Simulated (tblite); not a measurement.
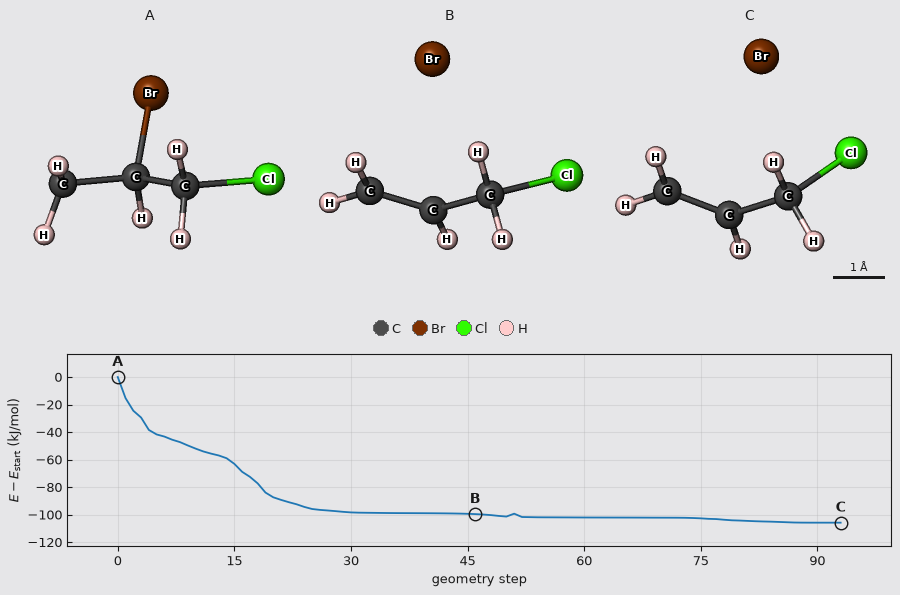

Frames of a relaxation of C3H5BrCl (multiplicity 2), marked on the history of the run. Style: ball-and-stick. Shown from a free direction.

These are results of GFN2-xTB geometry optimisation, gas phase in tblite, not measurements. 

Describe the path.

Answer. The atom that moves furthest after the best rigid fit is a C atom (0.85 Å). By element the largest moves are C 0.85 Å, Br 0.80 Å, H 0.79 Å, Cl 0.65 Å. Among the contacts that change: Br–C 1.926 → 3.565 Å, Br–C 2.856 → 3.727 Å, Br–C 2.878 → 3.699 Å, Br–Cl 3.196 → 2.983 Å. Bonds break, among them: Br–C (1.93 → 3.56 Å). Bond angles that change, for instance: C–C–H 105.7° → 121.1°, C–C–C 110.3° → 123.3°, C–C–H 109.8° → 121.7°. The energy falls by 105.8 kJ/mol in 93 geometry steps. From step 0 to 46: an H atom moves most (0.84 Å), energy −99.6 kJ/mol. From step 46 to 93: the Cl atom moves most (0.59 Å), energy −6.23 kJ/mol.

```json
{"step": "0", "E − E(0), kJ/mol": "0.00"}
{"step": "1", "E − E(0), kJ/mol": "-15.32"}
{"step": "2", "E − E(0), kJ/mol": "-24.46"}
{"step": "3", "E − E(0), kJ/mol": "-29.41"}
{"step": "4", "E − E(0), kJ/mol": "-38.43"}
{"step": "5", "E − E(0), kJ/mol": "-41.69"}
{"step": "6", "E − E(0), kJ/mol": "-43.24"}
{"step": "7", "E − E(0), kJ/mol": "-45.52"}
{"step": "8", "E − E(0), kJ/mol": "-47.25"}
{"step": "9", "E − E(0), kJ/mol": "-49.67"}
{"step": "10", "E − E(0), kJ/mol": "-51.95"}
{"step": "14", "E − E(0), kJ/mol": "-58.97"}
{"step": "19", "E − E(0), kJ/mol": "-83.89"}
{"step": "23", "E − E(0), kJ/mol": "-92.41"}
{"step": "27", "E − E(0), kJ/mol": "-96.92"}
{"step": "32", "E − E(0), kJ/mol": "-98.59"}
{"step": "36", "E − E(0), kJ/mol": "-98.82"}
{"step": "41", "E − E(0), kJ/mol": "-98.97"}
{"step": "45", "E − E(0), kJ/mol": "-99.34"}
{"step": "49", "E − E(0), kJ/mol": "-100.87"}
{"step": "54", "E − E(0), kJ/mol": "-101.87"}
{"step": "58", "E − E(0), kJ/mol": "-101.96"}
{"step": "62", "E − E(0), kJ/mol": "-102.04"}
{"step": "67", "E − E(0), kJ/mol": "-102.10"}
{"step": "71", "E − E(0), kJ/mol": "-102.16"}
{"step": "76", "E − E(0), kJ/mol": "-102.99"}
{"step": "80", "E − E(0), kJ/mol": "-104.24"}
{"step": "84", "E − E(0), kJ/mol": "-105.04"}
{"step": "89", "E − E(0), kJ/mol": "-105.77"}
{"step": "93", "E − E(0), kJ/mol": "-105.78"}
```

Time and hardware: the GFN2-xTB geometry optimisation behind this (10 atoms in its input) needed 0.91 s of wall time on one thread of Intel Xeon Platinum 8259CL, with a peak memory of 0.18 GiB. The host was shared with other jobs.
